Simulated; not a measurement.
**4 H2O + 1 CH3OH in a periodic box: molecular dynamics**

The plan is to see how the packed molecules move, order and perhaps react. The start is relaxed first. Runs: 300 steps of 0.5 fs under a Langevin thermostat at 350 K; 200 steps of 0.5 fs under a Langevin thermostat at 350 K. The molecules were packed at random to 0.711 g/cm³.

Method: DFT PBE+D3(BJ), plane waves, PAW, scalar-relativistic, no spin polarisation.

## Step 1: The starting structure

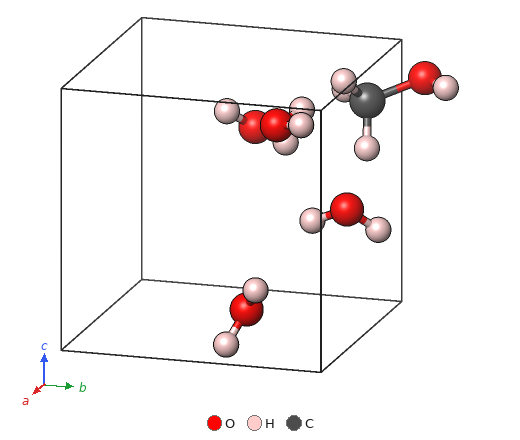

The starting structure, seen slightly off an axis (oxygen red, hydrogen pink, carbon dark grey). Each atom of the cell is drawn once.

Its coordinates follow in the input file.

## Step 2: Preparing the start

input.yaml

```yaml
accuracy: low
crystal:
  lattice:
    - [6.241107, 0.0, 0.0]
    - [0.0, 6.241107, 0.0]
    - [0.0, 0.0, 6.241107]
  atoms:
    - { symbol: O, position: [0.4647751, 0.9199932, 0.4575503] }
    - { symbol: H, position: [0.4406983, 0.7793801, 0.3964554] }
    - { symbol: H, position: [0.3834125, 1.0151881, 0.3658858] }
    - { symbol: O, position: [0.8437622, 0.6516139, 0.1556235] }
    - { symbol: H, position: [0.9392453, 0.715386, 0.2600286] }
    - { symbol: H, position: [0.938667, 0.6021409, 0.0432411] }
    - { symbol: O, position: [0.1550823, 0.4713006, 0.6510174] }
    - { symbol: H, position: [0.2215019, 0.6083972, 0.6213983] }
    - { symbol: H, position: [0.2618695, 0.3949485, 0.733789] }
    - { symbol: O, position: [0.6030894, 0.6929509, 0.7975801] }
    - { symbol: H, position: [0.4588969, 0.7446664, 0.8224464] }
    - { symbol: H, position: [0.6931005, 0.8144377, 0.8325557] }
    - { symbol: C, position: [0.0771651, 0.8779898, 0.7646476] }
    - { symbol: O, position: [-0.0257261, 1.067484, 0.8387219] }
    - { symbol: H, position: [-0.044737, 0.7530251, 0.7643909] }
    - { symbol: H, position: [0.0807481, 1.1806982, 0.8399699] }
    - { symbol: H, position: [0.1394787, 0.8954932, 0.6012745] }
    - { symbol: H, position: [0.2083519, 0.8277554, 0.8702255] }
basis:
  ecutwfc: 420.0
kpoints:
  mp_grid: { grid: [1, 1, 1] }
hamiltonian:
  xc: pbe
  dispersion: d3bj
scf:
  occupations: { method: fermi_dirac, width: 0.05 }
  lower_state_search: "off"
relax:
  f_tol: 0.3
  max_steps: 15
  adjacent_minimum: "off"
output:
  write_density: true
  write_potential: true
  elf: true
  volumetric_format: npy
```

Run with:

```console
$ dft run input.yaml --threads 1 --pin off --max-ram 3072MiB --backend cpu --events-out ev --progress --plain --runs-dir out
```

Log, shortened:

```text
Warning: RAYON_NUM_THREADS=1 ignored (pool sized by the plan → 1); use --threads N
[...]
Pseudopotentials: kind: paw
Pseudopotential: O, paw, valence charge 6, recommended cutoff 420 eV (normal), O.paw
Pseudopotential: H, paw, valence charge 1, recommended cutoff 420 eV (normal), H.paw
Pseudopotential: C, paw, valence charge 4, recommended cutoff 420 eV (normal), C.paw
Functional definition: PBE
[...]
Crystal: 18 atoms, lattice volume = 243.100 Å³
Basis set: ecut = 420 eV, 4729 PW (Γ), exchange–correlation on 90×90×90 points (8 copies of the dense FFT grid, shifted against one another)
Bands: 41, of which v1, the nominal top of the filled ones, is band 23 counted from 1 (22 counted from 0)
Symmetry: 1 space group operations
Space group: P1 (ITA 1), of the structure as read, at distance tolerance 6.2e-5 Å
k-points: 1
[...]
SCF iter   1: F=—  HF=-3278.597101 eV  |F-HF|=—  |Δ(HF+E_count)|=         —  Δρ=3.55e-3  dr2=3.33e-2  ethr=1.77e-3  ⟨swp⟩=6.0  Hψ=204  notcnv=0  defer=9
[...]
relax step   1: F+E_penalty+E_count = -3278.58575455 eV  Δ(F+E_penalty+E_count) = +0.000e0 eV  max|allowed force component| = 8.145e-1 eV/Å  Δτ_max = 0.0000 Å  (6 SCF iters, dr2 threshold 1.00e-4 eV, accepted)
[...]
relax step   7: F+E_penalty+E_count = -3280.23613940 eV  Δ(F+E_penalty+E_count) = -1.508e-1 eV  max|allowed force component| = 6.335e-1 eV/Å  Δτ_max = 0.2000 Å  (6 SCF iters, dr2 threshold 1.00e-4 eV, accepted)
[...]
relax step   8: F+E_penalty+E_count = -3280.34883990 eV  Δ(F+E_penalty+E_count) = -1.127e-1 eV  max|allowed force component| = 5.771e-1 eV/Å  Δτ_max = 0.2000 Å  (6 SCF iters, dr2 threshold 1.00e-4 eV, accepted)
```

## Step 3: The output, continued: start relaxed

The log, continued:

```text
preconditioner: auto → Resta (q_TF=auto, 2.067 Å⁻¹)  ε∞=2.0  [insulator: Δε(μ)=4.053 eV  Ē_g=16.417 eV  σ=0.050 eV  W_gap=1.00  n_scr=32 (ndim 8)  ℏωp=16.2 eV  f_vac=0.379  D(μ)=0.00/eV (n_scr^D=0)  ε∞_Penn≈2.0  vacuum switching on, ρ_ref=2.0e-2 e/Å³]
relax step   9: F+E_penalty+E_count = -3280.42383959 eV  Δ(F+E_penalty+E_count) = -7.500e-2 eV  max|allowed force component| = 1.278e0 eV/Å  Δτ_max = 0.1947 Å  (5 SCF iters, dr2 threshold 1.00e-4 eV, accepted)
preconditioner: auto → Resta (q_TF=auto, 2.067 Å⁻¹)  ε∞=2.0  [insulator: Δε(μ)=4.100 eV  Ē_g=16.502 eV  σ=0.050 eV  W_gap=1.00  n_scr=32 (ndim 8)  ℏωp=16.2 eV  f_vac=0.387  D(μ)=0.00/eV (n_scr^D=0)  ε∞_Penn≈2.0  vacuum switching on, ρ_ref=2.0e-2 e/Å³]
relax step  10: F+E_penalty+E_count = -3280.52413115 eV  Δ(F+E_penalty+E_count) = -1.003e-1 eV  max|allowed force component| = 5.712e-1 eV/Å  Δτ_max = 0.2000 Å  (6 SCF iters, dr2 threshold 1.00e-4 eV, accepted)
eigensolver tolerance schedule calibrated: the retry pair's looser diagonalisation under-reported the residual by θ = 0.07 (0.11/decade); ethr = c·dr2/N_el runs at the constant in force after the calibration composes with the one it found (an armed cap, an earlier calibration), c = 7.7e-2
preconditioner: auto → Resta (q_TF=auto, 2.067 Å⁻¹)  ε∞=2.0  [insulator: Δε(μ)=4.166 eV  Ē_g=16.524 eV  σ=0.050 eV  W_gap=1.00  n_scr=32 (ndim 8)  ℏωp=16.2 eV  f_vac=0.395  D(μ)=0.00/eV (n_scr^D=0)  ε∞_Penn≈2.0  vacuum switching on, ρ_ref=2.0e-2 e/Å³]
relax step  11: F+E_penalty+E_count = -3280.58892379 eV  Δ(F+E_penalty+E_count) = -6.479e-2 eV  max|allowed force component| = 2.382e-1 eV/Å  Δτ_max = 0.2000 Å  (8 SCF iters, accepted)
eigensolver tolerance schedule calibrated: the retry pair's looser diagonalisation under-reported the residual by θ = 0.08 (0.10/decade); ethr = c·dr2/N_el runs at the constant in force after the calibration composes with the one it found (an armed cap, an earlier calibration), c = 9.4e-2
preconditioner: auto → Resta (q_TF=auto, 2.067 Å⁻¹)  ε∞=2.0  [insulator: Δε(μ)=4.237 eV  Ē_g=16.511 eV  σ=0.050 eV  W_gap=1.00  n_scr=32 (ndim 8)  ℏωp=16.2 eV  f_vac=0.397  D(μ)=0.00/eV (n_scr^D=0)  ε∞_Penn≈2.0  vacuum switching on, ρ_ref=2.0e-2 e/Å³]
relax step  12: F+E_penalty+E_count = -3280.63735245 eV  Δ(F+E_penalty+E_count) = -4.843e-2 eV  max|allowed force component| = 4.311e-1 eV/Å  Δτ_max = 0.1944 Å  (8 SCF iters, accepted)
preconditioner: auto → Resta (q_TF=auto, 2.067 Å⁻¹)  ε∞=2.0  [insulator: Δε(μ)=4.386 eV  Ē_g=16.509 eV  σ=0.050 eV  W_gap=1.00  n_scr=32 (ndim 8)  ℏωp=16.2 eV  f_vac=0.404  D(μ)=0.00/eV (n_scr^D=0)  ε∞_Penn≈2.0  vacuum switching on, ρ_ref=2.0e-2 e/Å³]
relax step  13: F+E_penalty+E_count = -3280.65339855 eV  Δ(F+E_penalty+E_count) = -1.605e-2 eV  max|allowed force component| = 9.935e-1 eV/Å  Δτ_max = 0.1941 Å  (8 SCF iters, accepted)
preconditioner: auto → Resta (q_TF=auto, 2.067 Å⁻¹)  ε∞=1.9  [insulator: Δε(μ)=4.546 eV  Ē_g=16.631 eV  σ=0.050 eV  W_gap=1.00  n_scr=32 (ndim 8)  ℏωp=16.2 eV  f_vac=0.407  D(μ)=0.00/eV (n_scr^D=0)  ε∞_Penn≈1.9  vacuum switching on, ρ_ref=2.0e-2 e/Å³]
relax step  14: F+E_penalty+E_count = -3280.71523628 eV  Δ(F+E_penalty+E_count) = -6.184e-2 eV  max|allowed force component| = 2.372e-1 eV/Å  Δτ_max = 0.2000 Å  (6 SCF iters, dr2 threshold 1.00e-4 eV, accepted)
preconditioner: auto → Resta (q_TF=auto, 2.067 Å⁻¹)  ε∞=2.0  [insulator: Δε(μ)=4.464 eV  Ē_g=16.565 eV  σ=0.050 eV  W_gap=1.00  n_scr=32 (ndim 8)  ℏωp=16.2 eV  f_vac=0.406  D(μ)=0.00/eV (n_scr^D=0)  ε∞_Penn≈2.0  vacuum switching on, ρ_ref=2.0e-2 e/Å³]
relax step  15: F+E_penalty+E_count = -3280.71523834 eV  Δ(F+E_penalty+E_count) = -2.058e-6 eV  max|allowed force component| = 2.377e-1 eV/Å  Δτ_max = 0.0000 Å  (4 SCF iters, accepted)
NSCF: frozen V_eff on 1 k-points
the band table was solved once a step of the walk had ended and its energy, with any forces and stress, was formed, with the checks that follow a solve (248 applications of the Hamiltonian). They found nothing against the state; the energy, forces and stress were not computed again (output.eigenvalues in the input reference)
WARN: The output density's exchange-correlation potential varies sharply where the density is thin. Do not read a vacuum level from v_tot or v_xc, or from such a field of the output density. On a cell that repeats whose density bears no net charge and no dipole along the vacuum's axis use v_es (v_loc + v_h of the components); under efield.dipole_correction with no amplitude use v_es + v_field, which holds any external_charges[].barrier, or the levels of the report's work_function block, which leave it out; under a non-zero efield.amplitude the vacuum is tilted and has no level; on a cell that repeats and bears such a dipole with no correction it is tilted too, and efield.dipole_correction with no amplitude gives each side of its ramp a level where efield: is served; in a cell that repeats whose density bears a net charge (total_charge, or a fill off its count) it is curved and has none; of a slab under crystal.periodic whose density bears no net charge use v_es, which has a level on each side, short of where the two are joined; of another it falls or rises all the way out and has none; of a slab beside external_charges read slab_vacuum_level instead, which it has where they leave it neutral. The grid or the basis barely resolves most such structure, and the values can differ between equally converged runs; as a rule a tighter scf.convergence.dr2_threshold does not remove it. Where the density itself ripples (under the LDA too) a higher basis.ecutwfc lessens it. The files hold the spikes' plane waves up to the density's cutoff. Files: v_tot_of_output_density and the like, and their columns of v_z.tsv (output.write_potential); v_xc_of_output_density and the like, and their columns of v_comp_z.tsv (output.write_potential_components). Measured: with its Gaussian average of σ = 0.25 Å subtracted twice, the exchange-correlation potential is over 0.1 eV at 3459 of the grid points where the equally averaged density (valence and model cores) is under 1e-3 e/Å³, and 1.95 eV at the most among them, at an averaged density of 1.9e-4 e/Å³. The input density's (outcome.potential() and, of a run that writes arrays, v_tot and v_xc) is over 0.1 eV, so measured, at 3459 points of its own thin density, 1.95 eV at the most. See output.write_potential in the manual, Limitations
Free energy (F): -3280.715238 eV
Harris-Foulkes:  -3280.715238 eV  (|F-HF|=1.25e-10)
Internal energy: -3280.715238 eV  (E = F + TS)
E sigma→0 (E₀):  -3280.715238 eV
Fermi energy:    -1.277644 eV
[...]
--- Per-component energies (eV) ---
  E_band       = -481.324763
  E_kinetic    = 1131.417094
  E_local      = -4134.416931  (includes V_loc(G=0)·N_el)
  E_nonlocal   = 288.210992
  E_hartree    = 1546.557378
  E_xc         = -520.319808
  E_vxc        = -663.076117  (∫ρ·V_xc dr)
  E_paw        = -898.886461  (= ΣΔE_a)
  E_vpaw       = -196.573212  (= ΣTr[D̂ρ^β])
  E_aug_tail   = -0.002575  (compensation charges beyond the density's cutoff)
  E_ewald      = -692.794490
  E_disp       = -0.480437  (pairwise vdW)
  E_smearing   = -0.000000  (= −TS)
  E_closure    = -0.000000  (closes the sum)
  Σ components = -3280.715238   (vs F -3280.715238, Δ=0.00e0)
--- Forces (eV/Å), atoms counted from 1 ---
  atom   1  O     -0.06885867     0.00971497     0.01437777
  atom   2  H      0.05262259    -0.01022829    -0.06526838
  atom   3  H      0.00670457    -0.06437334    -0.01603224
  atom   4  O     -0.03506129     0.00722465    -0.14359021
  atom   5  H     -0.04181197    -0.04609815     0.03795925
  atom   6  H      0.00412831     0.08521538     0.08231564
  atom   7  O      0.03531462     0.11006332     0.02042943
  atom   8  H      0.01804075    -0.04408457     0.04562618
  atom   9  H     -0.05683406    -0.07131538    -0.07879435
  atom  10  O      0.09187278     0.23767980    -0.09123684
  atom  11  H      0.02626164    -0.02912373     0.16062860
  atom  12  H     -0.06795973    -0.23763797     0.00885836
  atom  13  C      0.13814678    -0.01334388     0.01221629
  atom  14  O     -0.03192710     0.08140982    -0.01897842
  atom  15  H      0.00144786     0.04510010     0.01614044
  atom  16  H     -0.00360848    -0.04229128     0.02322003
  atom  17  H      0.01160357     0.01501140     0.04545669
  atom  18  H     -0.08005500    -0.03294100    -0.05332246
  max |Σ_I F_I| component: 2.72e-5 eV/Å
--- Band table (eV) ---
  k-point 0: bands = ["-22.6424", "-22.4777", "-22.2575", "-22.0550", "-21.4533", "-13.7447", "-10.1710", "-10.1052", "-10.0051", "-9.7736", "-9.0982", "-7.7002", "-7.5738", "-6.9078", "-6.7464", "-6.4590", "-5.7422", "-5.3918", "-4.4609", "-4.3013", "-4.2433", "-3.8419", "-3.5101", "0.9547", "3.8873", "4.2289", "4.2743", "4.9533", "5.2401", "5.7122", "5.8826", "6.0927", "6.8305", "6.9593", "7.0628", "7.2741", "7.5347", "7.8534", "8.2015", "8.2626", "8.6071"]
--- Relaxed structure (15 steps of the walk, 15 accepted, 0 SCFs on fresh bases) ---
  F+E_penalty+E_count = -3280.71523834 eV   max|allowed force component| = 2.377e-1 eV/Å
  atoms:
    - { symbol: O, position: [0.43976619780127457, 0.783381227151812, 0.41879691709250666] }
    - { symbol: H, position: [0.5626551649256752, 0.7333746006155677, 0.3295048895697103] }
    - { symbol: H, position: [0.42848243265030866, 0.9363861909157438, 0.39299055810083666] }
    - { symbol: O, position: [0.7879335498356015, 0.631541814257479, 0.2011296366230683] }
    - { symbol: H, position: [0.8898744229374435, 0.7492183963173739, 0.19160707589082832] }
    - { symbol: H, position: [0.7314917607861555, 0.6226539212088158, 0.05270805992098671] }
    - { symbol: O, position: [0.1991623776456859, 0.3859894052460953, 0.6553052758127382] }
    - { symbol: H, position: [0.16543000717655063, 0.4855916311737578, 0.5401250240099821] }
    - { symbol: H, position: [0.30725336070482573, 0.46291644420278605, 0.7376466823751376] }
    - { symbol: O, position: [0.6173434947062952, 0.7388510544006448, 0.8147979226995128] }
    - { symbol: H, position: [0.5581242380090201, 0.7475639321978892, 0.667091818182223] }
    - { symbol: H, position: [0.6937796118217174, 0.876531597417261, 0.8320273421827382] }
    - { symbol: C, position: [0.10756523904897258, 0.9274564111544458, 0.8243306095665109] }
    - { symbol: O, position: [-0.06730587181512307, 1.0567835364476579, 0.8975445777468908] }
    - { symbol: H, position: [0.07681751684638793, 0.7625629312304336, 0.8770456214081875] }
    - { symbol: H, position: [-0.03860446429425312, 1.2011937608545962, 0.8433605673121982] }
    - { symbol: H, position: [0.1189903022895914, 0.9281411421325249, 0.6482626932188317] }
    - { symbol: H, position: [0.26062225892387014, 0.9827112030751154, 0.8925266282871129] }
```

Wall time 23 s (1 thread of Arm Neoverse V1, shared host); peak memory 0.35 GiB.

The steps of the relaxation:

```csv
step,energy from step 1 (eV/cell),largest force component (eV/Å)
1,0.0000,0.8145
2,-0.4316,0.9388
3,-0.7109,1.8538
4,-1.0548,1.7249
5,-1.3241,1.1488
6,-1.4996,0.8434
7,-1.6504,0.6335
8,-1.7631,0.5771
9,-1.8381,1.2783
10,-1.9384,0.5712
11,-2.0032,0.2382
12,-2.0516,0.4311
13,-2.0676,0.9935
14,-2.1295,0.2372
15,-2.1295,0.2377
```

Step 1 is the start. Step 15 solves the same geometry again.

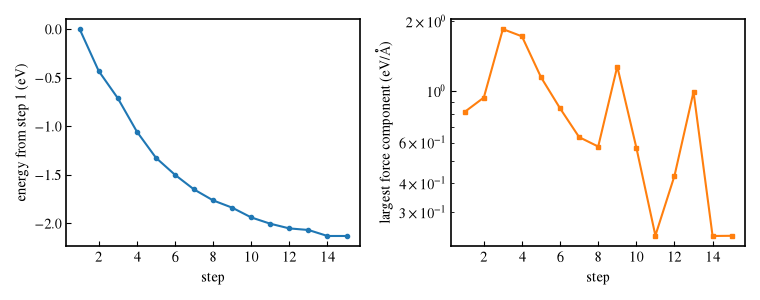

How energy and force went from step to step.

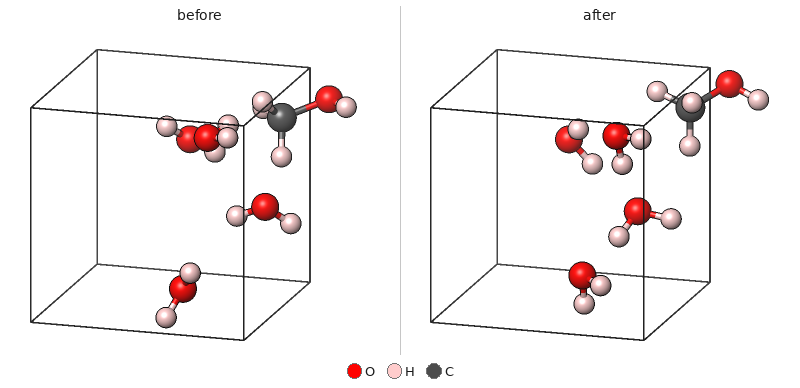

The structure before (left) and after (right), drawn at the same scale. Each atom of the cell is drawn once.

The atom that moved most is H6, by 1.30 Å.

## Step 4: Run 1

300 steps of 0.5 fs under a Langevin thermostat at 350 K, from the relaxed start. H is given a mass of 2.014 u.

input.yaml

```yaml
accuracy: low
crystal:
  lattice:
    - [6.241107, 0.0, 0.0]
    - [0.0, 6.241107, 0.0]
    - [0.0, 0.0, 6.241107]
  atoms:
    - { symbol: O, position: [0.4397662, 0.78338123, 0.41879692] }
    - { symbol: H, position: [0.56265516, 0.7333746, 0.32950489] }
    - { symbol: H, position: [0.42848243, 0.93638619, 0.39299056] }
    - { symbol: O, position: [0.78793355, 0.63154181, 0.20112964] }
    - { symbol: H, position: [0.88987442, 0.7492184, 0.19160708] }
    - { symbol: H, position: [0.73149176, 0.62265392, 0.05270806] }
    - { symbol: O, position: [0.19916238, 0.38598941, 0.65530528] }
    - { symbol: H, position: [0.16543001, 0.48559163, 0.54012502] }
    - { symbol: H, position: [0.30725336, 0.46291644, 0.73764668] }
    - { symbol: O, position: [0.61734349, 0.73885105, 0.81479792] }
    - { symbol: H, position: [0.55812424, 0.74756393, 0.66709182] }
    - { symbol: H, position: [0.69377961, 0.8765316, 0.83202734] }
    - { symbol: C, position: [0.10756524, 0.92745641, 0.82433061] }
    - { symbol: O, position: [-0.06730587, 1.05678354, 0.89754458] }
    - { symbol: H, position: [0.07681752, 0.76256293, 0.87704562] }
    - { symbol: H, position: [-0.03860446, 1.20119376, 0.84336057] }
    - { symbol: H, position: [0.1189903, 0.92814114, 0.64826269] }
    - { symbol: H, position: [0.26062226, 0.9827112, 0.89252663] }
basis:
  ecutwfc: 420.0
kpoints:
  mp_grid: { grid: [1, 1, 1] }
hamiltonian:
  xc: pbe
  dispersion: d3bj
scf:
  occupations: { method: fermi_dirac, width: 0.05 }
  lower_state_search: "off"
md:
  timestep: 0.5
  n_steps: 300
  ensemble: nvt_langevin
  temperature: 350.0
  initial_velocities: maxwell_boltzmann
  seed: 440323
  friction: 0.02
  masses: [{ species: H, mass: 2.014 }]
```

Run with:

```console
$ dft run input.yaml --threads 1 --pin off --max-ram 3072MiB --backend cpu --events-out ev --progress --plain --runs-dir out
```

Log, shortened:

```text
Warning: md: disabling space-group detection — thermal motion breaks the input geometry's symmetry, so no spatial operation reduces the k-mesh or symmetrises the density; time reversal is kept, so that k and −k are solved as one point where they differ and the mesh holds both, and exact [...]
Warning: RAYON_NUM_THREADS=1 ignored (pool sized by the plan → 1); use --threads N
[...]
Pseudopotentials: kind: paw
Pseudopotential: O, paw, valence charge 6, recommended cutoff 420 eV (normal), O.paw
Pseudopotential: H, paw, valence charge 1, recommended cutoff 420 eV (normal), H.paw
[...]
md step     0: t =     0.00 fs  T =   330.6 K  F+E_penalty+E_count = -3280.71523834 eV  E_kin = 0.769097 eV  (9 SCF iters)
[...]
md step     2: t =     1.00 fs  T =   301.9 K  F+E_penalty+E_count = -3280.65661491 eV  E_kin = 0.702373 eV  (7 SCF iters)
[...]
md step     4: t =     2.00 fs  T =   271.2 K  F+E_penalty+E_count = -3280.53827513 eV  E_kin = 0.630903 eV  (7 SCF iters)
[...]
md step     6: t =     3.00 fs  T =   263.8 K  F+E_penalty+E_count = -3280.46580171 eV  E_kin = 0.613680 eV  (5 SCF iters)
md step     7: t =     3.50 fs  T =   264.2 K  F+E_penalty+E_count = -3280.46365280 eV  E_kin = 0.614646 eV  (5 SCF iters)
md step     8: t =     4.00 fs  T =   267.8 K  F+E_penalty+E_count = -3280.47847028 eV  E_kin = 0.623059 eV  (5 SCF iters)
```

## Step 5: The output, continued: dynamics from the start

The log, continued, shortened:

```text
md step     9: t =     4.50 fs  T =   257.3 K  F+E_penalty+E_count = -3280.50205639 eV  E_kin = 0.598590 eV  (5 SCF iters)
[...]
md step    24: t =    12.00 fs  T =   264.2 K  F+E_penalty+E_count = -3280.42503586 eV  E_kin = 0.614739 eV  (5 SCF iters)
[...]
md step    39: t =    19.50 fs  T =   263.1 K  F+E_penalty+E_count = -3280.26279030 eV  E_kin = 0.612227 eV  (5 SCF iters)
[...]
  atom   3  H     -0.00277173     0.38353966    -0.25070220
  atom   4  O      1.08138196     1.48017516     0.85864961
  atom   5  H     -0.53154250    -1.16373095     0.62554818
  atom   6  H     -0.66302431    -0.28747865    -0.61003894
  atom   7  O     -0.81951934    -0.56281177     0.12033531
  atom   8  H      0.19596590     0.24639828    -0.27071284
[...]
--- MD trajectory: 300 steps, t = 0.0 → 150.0 fs ---
  final state: T = 353.3 K   F+E_penalty+E_count = -3280.10522036 eV   E_kin = 0.821921 eV
```

Run time: 5.3 min. Hardware: 1 thread of Arm Neoverse V1, shared host; peak memory 0.33 GiB.

(Continued in part 2 of 3.)
